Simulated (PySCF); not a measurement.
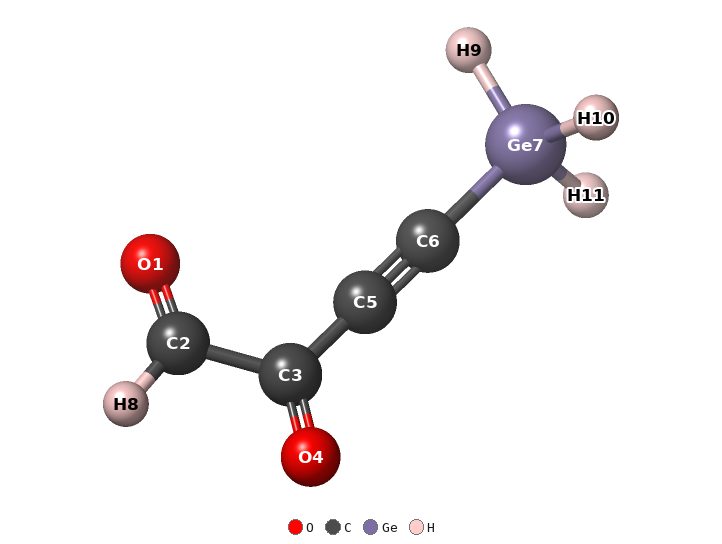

The geometry was computed by an optimisation with PBE0-D3(BJ)/def2-SVP. No frequency run is at hand to confirm it as a minimum. Method: delta-SCF UKS PBE0, pcX-2 on the ionised atom, pcseg-1 elsewhere, spin-free X2C (PySCF 2.14.0).

Give the core-electron binding energies (to vacuum) of O1 1s, C2 1s, C3 1s, O4 1s, C5 1s, C6 1s.

| atom | level | binding energy (eV) |
| --- | --- | --- |
| O1 | 1s | 538.4 |
| C2 | 1s | 293.8 |
| C3 | 1s | 293.8 |
| O4 | 1s | 537.6 |
| C5 | 1s | 290.6 |
| C6 | 1s | 290.5 |

Run time: the PySCF run behind this (11 atoms in its input) took 82 s of wall time on one thread of Arm Neoverse V2, with a peak memory of 0.72 GiB. The host was shared with other jobs.
